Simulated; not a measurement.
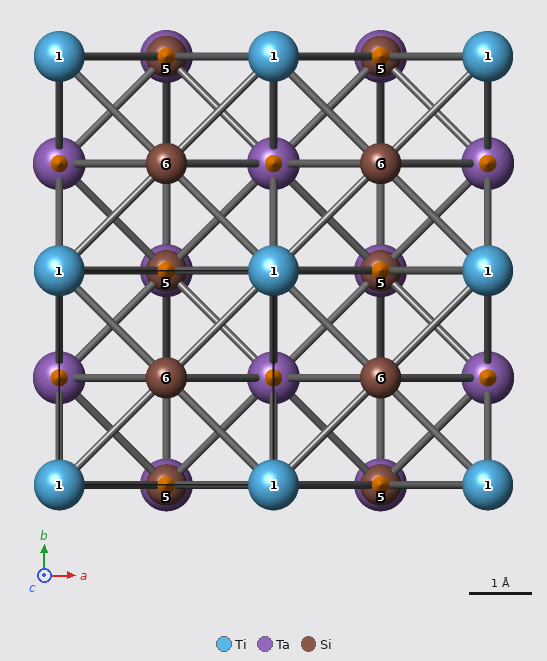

This is a relaxation of a crystal of Ta2TiSi3 (a generated structure, set up in P-4m2) (coarse preliminary run). The starting structure is drawn; orange arrows show the displacements (the part carried along by the change of the cell is left out), 50 times their true length.

A ball-and-stick model of the cell of the calculation, repeated 2 × 2 × 1 with one cell outlined, seen along the c axis.

Level of theory: DFT PBE, scalar-relativistic, plane waves, PAW. Settings: plane-wave cutoff 420 eV; k-point mesh 6 × 6 × 2; occupations gaussian; smearing width 0.1 eV; no spin polarisation; cell and atoms relaxed; force threshold 0.04 eV/Å; at most 70 steps.

Q: Describe the change and its energy.

A: Over 3 accepted moves (4 points after the start) the energy falls by 0.166 eV per cell of the calculation. The largest force component goes from 0.2 to 0.026 eV/Å. Pressure: 9.62 GPa at the start and 0.08 GPa at the end. At 1 point the geometry stayed and the basis and grid were re-selected for the new cell (energy shift of 1.7 meV per cell of the calculation at most each time). The largest moves relative to the cell, 0.015 Å, are those of Si atoms. Largest moves by element: Si 0.015 Å, Ta 0.009 Å. Ti stays in place. Cell: a = b 3.500 → 3.580 Å (+2.3 %), c 7.710 → 7.803 Å (+1.2 %). Volume +5.9 %. Near-neighbour distances that change, for instance: Si–Ti 2.475 → 2.532 Å, Si–Ta 2.683 → 2.740 Å, Si–Ta 2.629 → 2.684 Å, Si–Ti 3.436 → 3.474 Å. The space group stays P-4m2 (No. 115).

Limits of the set-up: the k-point mesh may be coarse for a cell with partly filled bands.

Timing: the PBE cell relaxation behind this (6 atoms in its input) took 28 s on one thread of Arm Neoverse V1, with a peak memory of 0.36 GiB. Launch command: `dft run input.yaml --threads 1 --pin off --max-ram 2560MiB --backend cpu --events-out ev --progress --plain --runs-dir out`. The host was shared with other jobs. The program was a development build.
